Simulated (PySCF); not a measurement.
**C3H6BFSi: core binding energies at several levels of theory**

How much do the core binding energies of C3H6BFSi (`F[Si@@H]1C=CBC1`) depend on the level of theory, and what does each level cost?

Computed with PySCF 2.14.0, with density-fitted response routines of our own, on a single molecule in the gas phase. Atoms count from 0, in the outputs and in this text.

## (1) Starting geometry

12 atoms, charge 0, multiplicity 1; geometry from: GFN2-xTB. The atoms were then displaced at random by about 0.01 Å, so the start is not that level's minimum.

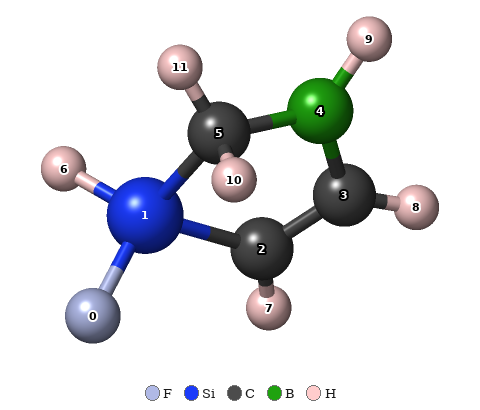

The starting geometry (fluorine light blue, silicon blue, carbon dark grey, boron green, hydrogen pink), atoms numbered.

## (2) Geometry optimisation at PBE0-D3(BJ)/def2-SVP

Job settings and geometry (Å):

```
{"job": {"xc": "PBE0", "basis": "def2-SVP", "d3": "d3bj", "grid": 1, "shake": 0.01, "kind": "geom"}, "charge": 0, "multiplicity": 1}
F     -0.379850    -2.162250     1.588600
Si    -0.204200    -1.345440     0.183020
C      1.368210    -0.334090     0.173470
C      1.208160     0.958290    -0.147570
B     -0.292170     1.293370    -0.528210
C     -1.296460     0.212150     0.017500
H     -0.330120    -2.373920    -0.829920
H      2.391670    -0.701960     0.410890
H      2.004530     1.657090    -0.160980
H     -0.601460     2.201400    -1.183400
H     -1.635520     0.477800     1.031210
H     -2.193100     0.089290    -0.563640
```

Started as:

```console
$ OMP_NUM_THREADS=1 python probes_run.py task.json out
```

One launch serves the whole session: the jobs run in the order shown.

Output:

```text
step   0  E = -531.49539604  max force = 0.044241
step   1  E = -531.50182466  max force = 0.007542
step   2  E = -531.50230142  max force = 0.002087
step   3  E = -531.50232716  max force = 0.002466
step   4  E = -531.50238946  max force = 0.001235
step   5  E = -531.50240829  max force = 0.000656
step   6  E = -531.50245411  max force = 0.000865
step   7  E = -531.50249233  max force = 0.000991
step   8  E = -531.50251747  max force = 0.000738
step   9  E = -531.50253256  max force = 0.000345
step  10  E = -531.50254269  max force = 0.000355
optimisation converged
```

Wall time 64 s (1 thread of Arm Neoverse V1, shared host); peak memory 0.5 GiB.

Relaxation path:

```
step  energy from step 0 (eV)  largest force component (eV/Å)
   0                   0.0000                          2.2750
   1                  -0.1749                          0.3878
   2                  -0.1879                          0.1073
   3                  -0.1886                          0.1268
   4                  -0.1903                          0.0635
   5                  -0.1908                          0.0337
   6                  -0.1921                          0.0445
   7                  -0.1931                          0.0510
   8                  -0.1938                          0.0379
   9                  -0.1942                          0.0177
  10                  -0.1945                          0.0183
```

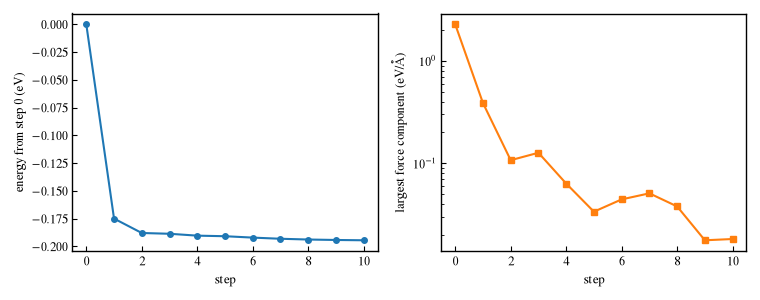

Energy and force, step by step.

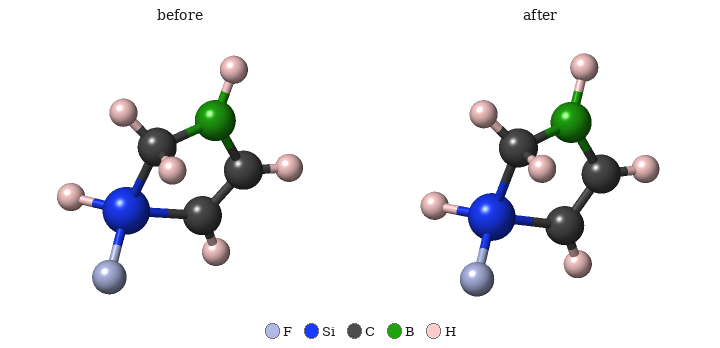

Before and after, at one scale.

Close pairs (by a distance rule), those that changed most:

```
  bond  before (Å)  after (Å)  change (Å)
 B4–H9       1.162      1.210      +0.048
Si1–H6       1.449      1.490      +0.041
Si1–C5       1.910      1.870      -0.039
 C3–H8       1.060      1.097      +0.037
 C3–B4       1.584      1.561      -0.022
C5–H11       1.076      1.098      +0.022
 C2–C3       1.341      1.358      +0.017
 C2–H7       1.113      1.097      -0.016
```

The next job starts from the end point, and lists it.

```
                         at the end point                value
  point group (found at 0.08 Å tolerance)                   C1
rotational constants (GHz, main isotopes)  5.417, 2.479, 1.885
                        dipole moment (D)                 1.14
```

## (3) Core holes by ΔSCF: SCAN, X2C

Job settings and geometry (Å):

```
{"job": {"kind": "xps"}, "charge": 0, "multiplicity": 1}
F     -0.484565    -2.073690     1.914291
Si    -0.178027    -1.383441     0.467519
C      1.463761    -0.493356     0.446853
C      1.300669     0.749077    -0.077761
B     -0.151931     1.042607    -0.569474
C     -1.233631     0.113151     0.088523
H     -0.276947    -2.481370    -0.534643
H      2.443458    -0.875143     0.760215
H      2.158113     1.418357    -0.219427
H     -0.395682     1.840826    -1.445751
H     -1.462950     0.541062     1.084408
H     -2.179014    -0.021140    -0.452581
```

Level: delta-SCF UKS SCAN, pcX-2 on the ionised atom, pcseg-1 elsewhere, spin-free X2C.

Output:

```text
ground state, core basis on atom 0 (F), 149 functions
  cycle   1  E = -532.63582278  |g| = 7.75e-01
  cycle   2  E = -532.45163752  |g| = 1.32e+00
  cycle   3  E = -532.74604289  |g| = 1.76e-01
  cycle   4  E = -532.75223419  |g| = 4.63e-02
  cycle   5  E = -532.75268667  |g| = 1.44e-02
  cycle   6  E = -532.75270042  |g| = 1.25e-02
  cycle   7  E = -532.75274611  |g| = 2.48e-03
  cycle   8  E = -532.75274801  |g| = 4.41e-04
  E(ground) = -532.78843973 Eh
hole in F 1s of atom 0
  cycle   1  E = -506.41799486  |g| = 2.58e+00
  cycle   2  E = -506.29223634  |g| = 2.15e+00
  cycle   3  E = -507.23309927  |g| = 4.04e-01
  cycle   4  E = -507.21584470  |g| = 3.91e-01
  cycle   5  E = -507.31301998  |g| = 8.64e-02
  cycle   6  E = -507.31684782  |g| = 3.55e-02
  cycle   7  E = -507.31756496  |g| = 6.22e-03
  cycle   8  E = -507.31757989  |g| = 3.14e-03
  cycle   9  E = -507.31758675  |g| = 8.59e-04
  cycle  10  E = -507.31758730  |g| = 4.18e-04
  E(ion) = -507.35910711 Eh   <S^2> = 0.7566   hole on atom = 1.000   binding energy = 691.967 eV
ground state, core basis on atom 1 (Si), 160 functions
  cycle   1  E = -532.80941250  |g| = 3.07e-01
  cycle   2  E = -532.80564315  |g| = 1.91e-01
  cycle   3  E = -532.80640977  |g| = 1.72e-01
  cycle   4  E = -532.81120987  |g| = 1.77e-02
  cycle   5  E = -532.81125811  |g| = 8.26e-03
  cycle   6  E = -532.81127789  |g| = 1.20e-03
  cycle   7  E = -532.81127675  |g| = 2.70e-04
  E(ground) = -532.80346610 Eh
hole in Si 1s of atom 1
  cycle   1  E = -463.85287562  |g| = 4.35e+00
  cycle   2  E = -463.65135398  |g| = 2.29e+00
  cycle   3  E = -464.19282949  |g| = 1.07e+00
  cycle   4  E = -464.77063699  |g| = 4.98e-01
  cycle   5  E = -464.87003581  |g| = 2.54e-01
  cycle   6  E = -464.90587529  |g| = 5.34e-02
  cycle   7  E = -464.90699234  |g| = 2.95e-02
  cycle   8  E = -464.90736247  |g| = 1.09e-02
  cycle   9  E = -464.90741344  |g| = 5.27e-03
  cycle  10  E = -464.90742505  |g| = 1.28e-03
  cycle  11  E = -464.90742618  |g| = 4.85e-04
  E(ion) = -464.90811723 Eh   <S^2> = 0.7522   hole on atom = 1.000   binding energy = 1847.527 eV
hole in Si 2p of atom 1
  cycle   1  E = -528.51436977  |g| = 1.24e+00
  cycle   2  E = -528.18488569  |g| = 1.27e+00
  cycle   3  E = -528.71402487  |g| = 4.52e-01
  cycle   4  E = -528.81258574  |g| = 2.07e-01
  cycle   5  E = -528.83213477  |g| = 8.32e-02
  cycle   6  E = -528.83577207  |g| = 2.78e-02
  cycle   7  E = -528.83616114  |g| = 8.45e-03
  cycle   8  E = -528.83617569  |g| = 5.37e-03
  cycle   9  E = -528.83618981  |g| = 9.89e-04
  cycle  10  E = -528.83618975  |g| = 4.49e-04
  E(ion) = -528.84035791 Eh   <S^2> = 0.7514   hole on atom = 1.003   binding energy = 107.842 eV
  2p3/2 = 107.578 eV   2p1/2 = 108.205 eV
ground state, core basis on atom 2 (C), 149 functions
  cycle   1  E = -532.70865909  |g| = 6.50e-02
  cycle   2  E = -532.70845417  |g| = 4.69e-02
  cycle   3  E = -532.70864398  |g| = 3.59e-02
  cycle   4  E = -532.70890687  |g| = 1.08e-02
  cycle   5  E = -532.70894289  |g| = 2.85e-03
  cycle   6  E = -532.70894467  |g| = 4.40e-04
  E(ground) = -532.74226164 Eh
hole in C 1s of atom 2
  cycle   1  E = -521.44364976  |g| = 1.51e+00
  cycle   2  E = -519.92025914  |g| = 2.15e+00
  cycle   3  E = -521.87733650  |g| = 5.35e-01
  cycle   4  E = -521.97221651  |g| = 3.42e-01
  cycle   5  E = -522.02361751  |g| = 1.50e-01
  cycle   6  E = -522.03415061  |g| = 3.91e-02
  cycle   7  E = -522.03507985  |g| = 1.18e-02
  cycle   8  E = -522.03520275  |g| = 5.27e-03
  cycle   9  E = -522.03524384  |g| = 3.46e-03
  cycle  10  E = -522.03527387  |g| = 2.28e-03
  cycle  11  E = -522.03528177  |g| = 1.66e-03
  cycle  12  E = -522.03528558  |g| = 5.45e-04
  cycle  13  E = -522.03528455  |g| = 1.79e-04
  E(ion) = -522.06814621 Eh   <S^2> = 0.8092   hole on atom = 1.000   binding energy = 290.457 eV
ground state, core basis on atom 3 (C), 149 functions
  cycle   1  E = -532.70766663  |g| = 6.02e-02
  cycle   2  E = -532.70708097  |g| = 5.25e-02
  cycle   3  E = -532.70729029  |g| = 4.34e-02
  cycle   4  E = -532.70782133  |g| = 5.92e-03
  cycle   5  E = -532.70783219  |g| = 7.32e-04
  cycle   6  E = -532.70783533  |g| = 2.69e-04
  E(ground) = -532.74132807 Eh
hole in C 1s of atom 3
  cycle   1  E = -521.45364485  |g| = 1.51e+00
  cycle   2  E = -519.91751565  |g| = 2.14e+00
  cycle   3  E = -521.85470472  |g| = 5.73e-01
  cycle   4  E = -521.95427029  |g| = 4.17e-01
  cycle   5  E = -522.02586871  |g| = 1.52e-01
  cycle   6  E = -522.03641350  |g| = 3.26e-02
  cycle   7  E = -522.03701456  |g| = 1.12e-02
  cycle   8  E = -522.03710662  |g| = 4.58e-03
  cycle   9  E = -522.03712878  |g| = 2.88e-03
  cycle  10  E = -522.03714112  |g| = 2.24e-03
  cycle  11  E = -522.03714527  |g| = 8.48e-04
  cycle  12  E = -522.03714629  |g| = 3.22e-04
  E(ion) = -522.06951378 Eh   <S^2> = 0.7927   hole on atom = 1.000   binding energy = 290.395 eV
ground state, core basis on atom 4 (B), 149 functions
  cycle   1  E = -532.69930140  |g| = 5.04e-02
  cycle   2  E = -532.69872614  |g| = 5.08e-02
  cycle   3  E = -532.69920306  |g| = 3.24e-02
  cycle   4  E = -532.69950473  |g| = 7.65e-03
  cycle   5  E = -532.69952138  |g| = 7.82e-04
  cycle   6  E = -532.69952085  |g| = 3.33e-04
  E(ground) = -532.73421782 Eh
hole in B 1s of atom 4
  cycle   1  E = -525.08391371  |g| = 1.16e+00
  cycle   2  E = -522.83789022  |g| = 2.11e+00
  cycle   3  E = -525.27474877  |g| = 6.54e-01
  cycle   4  E = -525.46782925  |g| = 2.96e-01
  cycle   5  E = -525.49330708  |g| = 1.43e-01
  cycle   6  E = -525.50500903  |g| = 4.73e-02
  cycle   7  E = -525.50618541  |g| = 2.25e-02
  cycle   8  E = -525.50654007  |g| = 1.11e-02
  cycle   9  E = -525.50664872  |g| = 5.29e-03
  cycle  10  E = -525.50669808  |g| = 4.00e-03
  cycle  11  E = -525.50672498  |g| = 2.40e-03
  cycle  12  E = -525.50673255  |g| = 1.64e-03
  cycle  13  E = -525.50673560  |g| = 7.80e-04
  cycle  14  E = -525.50673750  |g| = 2.75e-04
  E(ion) = -525.54185616 Eh   <S^2> = 0.8440   hole on atom = 1.000   binding energy = 195.714 eV
ground state, core basis on atom 5 (C), 149 functions
  cycle   1  E = -532.70730211  |g| = 5.73e-02
  cycle   2  E = -532.70719975  |g| = 2.41e-02
  cycle   3  E = -532.70706090  |g| = 3.22e-02
  cycle   4  E = -532.70736417  |g| = 7.40e-03
  cycle   5  E = -532.70737995  |g| = 7.69e-04
  cycle   6  E = -532.70738002  |g| = 1.62e-04
  E(ground) = -532.74094969 Eh
hole in C 1s of atom 5
  cycle   1  E = -521.47658600  |g| = 1.51e+00
  cycle   2  E = -520.79234181  |g| = 1.80e+00
  cycle   3  E = -521.98151628  |g| = 3.83e-01
  cycle   4  E = -522.00262597  |g| = 2.88e-01
  cycle   5  E = -522.04694222  |g| = 7.55e-02
  cycle   6  E = -522.04944547  |g| = 3.92e-02
  cycle   7  E = -522.05018931  |g| = 7.75e-03
  cycle   8  E = -522.05019955  |g| = 5.70e-03
  cycle   9  E = -522.05021598  |g| = 1.13e-03
  cycle  10  E = -522.05021790  |g| = 4.69e-04
  E(ion) = -522.08293375 Eh   <S^2> = 0.7664   hole on atom = 1.000   binding energy = 290.019 eV
```

Wall time 51 s (1 thread of Arm Neoverse V1, shared host); peak memory 0.52 GiB.

Binding energies by hole, beside the orbital energy of the ground state; the difference holds orbital relaxation and, for a density functional, its self-interaction error:

```
       hole  stands for                                        environment  ΔSCF (eV; 2p as the shell's mean)  −ε (eV)   ⟨S²⟩
  F1s on F0          F0                              fluorine bonded to Si                             691.97    666.2  0.757
Si1s on Si1         Si1  silicon bonded to 2 C, F, H, in a 5-membered ring                            1847.53   1794.3  0.752
Si2p on Si1         Si1  silicon bonded to 2 C, F, H, in a 5-membered ring                             107.79     97.0  0.751
  C1s on C2          C2                                          alkene CH                             290.46    274.2  0.809
  C1s on C3          C3                                          alkene CH                             290.39    273.9  0.793
  B1s on B4          B4       boron bonded to 2 C, H, in a 5-membered ring                             195.71    180.3  0.844
  C1s on C5          C5                         sp3 CH2 bonded to B and Si                             290.02    273.3  0.766
```

With the spin-orbit splitting: Si1 2p3/2 107.58, 2p1/2 108.21 eV. The table gives each 2p level as the mean over the whole 2p shell (two parts 2p3/2, one part 2p1/2), which differs a little from the single hole in the log.

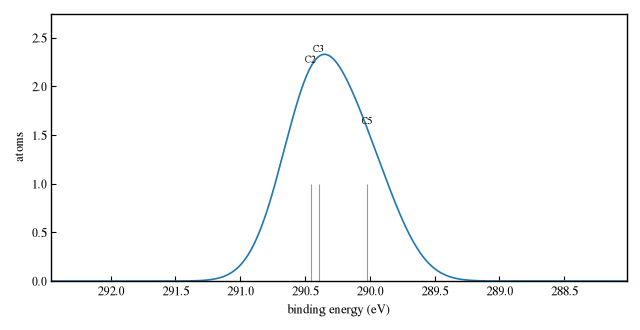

The C1s photoelectron lines, weighted by the number of atoms. Lines are broadened to a width of 0.60 eV (Gaussian).

## (4) Core-electron binding energies: B3LYP, X2C

Settings changed since step 3:

```diff
@@ -1,2 +1,2 @@
-{"job": {"kind": "xps"}, "charge": 0, "multiplicity": 1}
+{"job": {"kind": "xps", "xc": "B3LYP"}, "charge": 0, "multiplicity": 1}
 F     -0.484565    -2.073690     1.914291
```

With the program's defaults for keys left out, this is: delta-SCF UKS B3LYP, pcX-2 on the ionised atom, pcseg-1 elsewhere, spin-free X2C.

Output:

```text
ground state, core basis on atom 0 (F), 149 functions
  cycle   1  E = -532.79633654  |g| = 6.97e-01
  cycle   2  E = -532.68230800  |g| = 1.12e+00
  cycle   3  E = -532.88606073  |g| = 1.16e-01
  cycle   4  E = -532.88872505  |g| = 3.58e-02
  cycle   5  E = -532.88902451  |g| = 8.18e-03
  cycle   6  E = -532.88903880  |g| = 4.06e-03
  cycle   7  E = -532.88904514  |g| = 7.64e-04
  cycle   8  E = -532.88904446  |g| = 1.52e-04
  E(ground) = -532.88887993 Eh
hole in F 1s of atom 0
  cycle   1  E = -506.56451353  |g| = 2.60e+00
  cycle   2  E = -506.57573797  |g| = 2.10e+00
  cycle   3  E = -507.43581308  |g| = 2.96e-01
  cycle   4  E = -507.43867823  |g| = 2.29e-01
  cycle   5  E = -507.46973124  |g| = 4.23e-02
  cycle   6  E = -507.47056703  |g| = 1.51e-02
  cycle   7  E = -507.47068993  |g| = 2.33e-03
  cycle   8  E = -507.47069384  |g| = 5.22e-04
  cycle   9  E = -507.47069341  |g| = 1.36e-04
  E(ion) = -507.47055036 Eh   <S^2> = 0.7545   hole on atom = 1.000   binding energy = 691.668 eV
ground state, core basis on atom 1 (Si), 160 functions
  cycle   1  E = -532.91252128  |g| = 1.79e-01
  cycle   2  E = -532.91156275  |g| = 1.13e-01
  cycle   3  E = -532.91254706  |g| = 7.63e-02
  cycle   4  E = -532.91348628  |g| = 1.12e-02
  cycle   5  E = -532.91350512  |g| = 3.86e-03
  cycle   6  E = -532.91350778  |g| = 5.56e-04
  cycle   7  E = -532.91350809  |g| = 7.76e-05
  E(ground) = -532.91390372 Eh
hole in Si 1s of atom 1
  cycle   1  E = -463.99429478  |g| = 4.39e+00
  cycle   2  E = -464.11298561  |g| = 2.13e+00
  cycle   3  E = -464.67752760  |g| = 8.46e-01
  cycle   4  E = -464.99134390  |g| = 3.89e-01
  cycle   5  E = -465.05383256  |g| = 1.55e-01
  cycle   6  E = -465.06583531  |g| = 2.82e-02
  cycle   7  E = -465.06617944  |g| = 1.22e-02
  cycle   8  E = -465.06624736  |g| = 3.54e-03
  cycle   9  E = -465.06625355  |g| = 6.74e-04
  cycle  10  E = -465.06625332  |g| = 1.82e-04
  E(ion) = -465.06661625 Eh   <S^2> = 0.7517   hole on atom = 1.000   binding energy = 1846.219 eV
hole in Si 2p of atom 1
  cycle   1  E = -528.62541452  |g| = 1.23e+00
  cycle   2  E = -528.49519711  |g| = 1.12e+00
  cycle   3  E = -528.89078076  |g| = 3.32e-01
  cycle   4  E = -528.94086418  |g| = 1.35e-01
  cycle   5  E = -528.94845927  |g| = 5.05e-02
  cycle   6  E = -528.94972304  |g| = 1.46e-02
  cycle   7  E = -528.94983084  |g| = 2.23e-03
  cycle   8  E = -528.94983224  |g| = 1.18e-03
  cycle   9  E = -528.94983308  |g| = 2.15e-04
  E(ion) = -528.95020667 Eh   <S^2> = 0.7516   hole on atom = 1.002   binding energy = 107.858 eV
  2p3/2 = 107.595 eV   2p1/2 = 108.217 eV
ground state, core basis on atom 2 (C), 149 functions
  cycle   1  E = -532.83842689  |g| = 4.81e-02
  cycle   2  E = -532.83822703  |g| = 3.94e-02
  cycle   3  E = -532.83846904  |g| = 2.40e-02
  cycle   4  E = -532.83860123  |g| = 5.45e-03
  cycle   5  E = -532.83860726  |g| = 1.21e-03
  cycle   6  E = -532.83860644  |g| = 1.74e-04
  E(ground) = -532.83852098 Eh
hole in C 1s of atom 2
  cycle   1  E = -521.57857911  |g| = 1.52e+00
  cycle   2  E = -520.63070766  |g| = 1.98e+00
  cycle   3  E = -522.09515052  |g| = 3.66e-01
  cycle   4  E = -522.14474449  |g| = 1.85e-01
  cycle   5  E = -522.16011158  |g| = 5.08e-02
  cycle   6  E = -522.16121873  |g| = 1.15e-02
  cycle   7  E = -522.16129076  |g| = 5.60e-03
  cycle   8  E = -522.16132998  |g| = 2.20e-03
  cycle   9  E = -522.16134603  |g| = 1.28e-03
  cycle  10  E = -522.16135077  |g| = 4.27e-04
  E(ion) = -522.16130871 Eh   <S^2> = 0.7760   hole on atom = 1.000   binding energy = 290.542 eV
ground state, core basis on atom 3 (C), 149 functions
  cycle   1  E = -532.83767351  |g| = 4.42e-02
  cycle   2  E = -532.83746144  |g| = 3.39e-02
  cycle   3  E = -532.83757900  |g| = 2.59e-02
  cycle   4  E = -532.83775717  |g| = 1.88e-03
  cycle   5  E = -532.83775992  |g| = 2.93e-04
  E(ground) = -532.83767960 Eh
hole in C 1s of atom 3
  cycle   1  E = -521.58826453  |g| = 1.52e+00
  cycle   2  E = -520.72308527  |g| = 1.92e+00
  cycle   3  E = -522.10448098  |g| = 3.41e-01
  cycle   4  E = -522.15209183  |g| = 1.46e-01
  cycle   5  E = -522.16137198  |g| = 5.01e-02
  cycle   6  E = -522.16242724  |g| = 1.05e-02
  cycle   7  E = -522.16248836  |g| = 5.03e-03
  cycle   8  E = -522.16251623  |g| = 2.00e-03
  cycle   9  E = -522.16252755  |g| = 1.03e-03
  cycle  10  E = -522.16253033  |g| = 4.47e-04
  E(ion) = -522.16243032 Eh   <S^2> = 0.7716   hole on atom = 1.000   binding energy = 290.488 eV
ground state, core basis on atom 4 (B), 149 functions
  cycle   1  E = -532.83135763  |g| = 3.29e-02
  cycle   2  E = -532.83136133  |g| = 1.17e-02
  cycle   3  E = -532.83137403  |g| = 9.15e-03
  cycle   4  E = -532.83139718  |g| = 1.72e-03
  cycle   5  E = -532.83139752  |g| = 3.78e-04
  E(ground) = -532.83116998 Eh
hole in B 1s of atom 4
  cycle   1  E = -525.20165058  |g| = 1.17e+00
  cycle   2  E = -523.50393500  |g| = 1.93e+00
  cycle   3  E = -525.48065252  |g| = 4.79e-01
  cycle   4  E = -525.59629549  |g| = 2.57e-01
  cycle   5  E = -525.62213250  |g| = 9.47e-02
  cycle   6  E = -525.62680341  |g| = 2.38e-02
  cycle   7  E = -525.62712360  |g| = 1.01e-02
  cycle   8  E = -525.62718901  |g| = 4.60e-03
  cycle   9  E = -525.62721947  |g| = 1.95e-03
  cycle  10  E = -525.62723407  |g| = 1.26e-03
  cycle  11  E = -525.62724046  |g| = 5.62e-04
  cycle  12  E = -525.62724147  |g| = 2.37e-04
  E(ion) = -525.62704727 Eh   <S^2> = 0.7826   hole on atom = 1.000   binding energy = 196.034 eV
ground state, core basis on atom 5 (C), 149 functions
  cycle   1  E = -532.83729474  |g| = 4.14e-02
  cycle   2  E = -532.83727743  |g| = 1.44e-02
  cycle   3  E = -532.83727046  |g| = 1.51e-02
  cycle   4  E = -532.83732759  |g| = 1.98e-03
  cycle   5  E = -532.83732880  |g| = 3.47e-04
  E(ground) = -532.83717506 Eh
hole in C 1s of atom 5
  cycle   1  E = -521.61144012  |g| = 1.52e+00
  cycle   2  E = -521.08688247  |g| = 1.73e+00
  cycle   3  E = -522.14111012  |g| = 2.89e-01
  cycle   4  E = -522.16457880  |g| = 1.62e-01
  cycle   5  E = -522.17709483  |g| = 3.89e-02
  cycle   6  E = -522.17773556  |g| = 1.63e-02
  cycle   7  E = -522.17787075  |g| = 2.72e-03
  cycle   8  E = -522.17787392  |g| = 1.88e-03
  cycle   9  E = -522.17787561  |g| = 4.83e-04
  E(ion) = -522.17775376 Eh   <S^2> = 0.7593   hole on atom = 1.000   binding energy = 290.058 eV
```

Run time: 57 s. Hardware: 1 thread of Arm Neoverse V1, shared host; peak memory 0.61 GiB.

Binding energies by hole, beside the orbital energy of the ground state; the difference holds orbital relaxation and, for a density functional, its self-interaction error:

```
       hole  stands for                                        environment  ΔSCF (eV; 2p as the shell's mean)  −ε (eV)   ⟨S²⟩
  F1s on F0          F0                              fluorine bonded to Si                             691.67    671.6  0.754
Si1s on Si1         Si1  silicon bonded to 2 C, F, H, in a 5-membered ring                            1846.22   1803.8  0.752
Si2p on Si1         Si1  silicon bonded to 2 C, F, H, in a 5-membered ring                             107.80     99.5  0.752
  C1s on C2          C2                                          alkene CH                             290.54    277.5  0.776
  C1s on C3          C3                                          alkene CH                             290.49    277.2  0.772
  B1s on B4          B4       boron bonded to 2 C, H, in a 5-membered ring                             196.03    183.9  0.783
  C1s on C5          C5                         sp3 CH2 bonded to B and Si                             290.06    276.6  0.759
```

With the spin-orbit splitting: Si1 2p3/2 107.59, 2p1/2 108.22 eV. The table gives each 2p level as the mean over the whole 2p shell (two parts 2p3/2, one part 2p1/2), which differs a little from the single hole in the log.

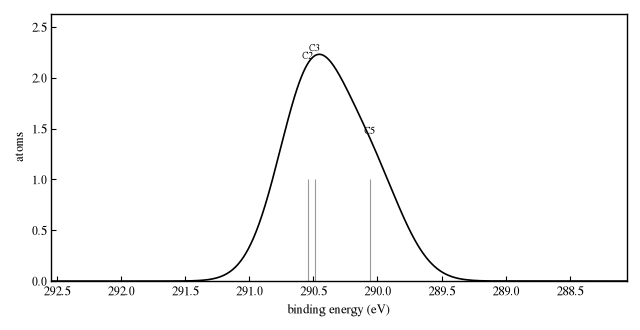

The C1s photoelectron lines, weighted by the number of atoms. Lines are broadened to a width of 0.60 eV (Gaussian).

[end of part 1 of 4]
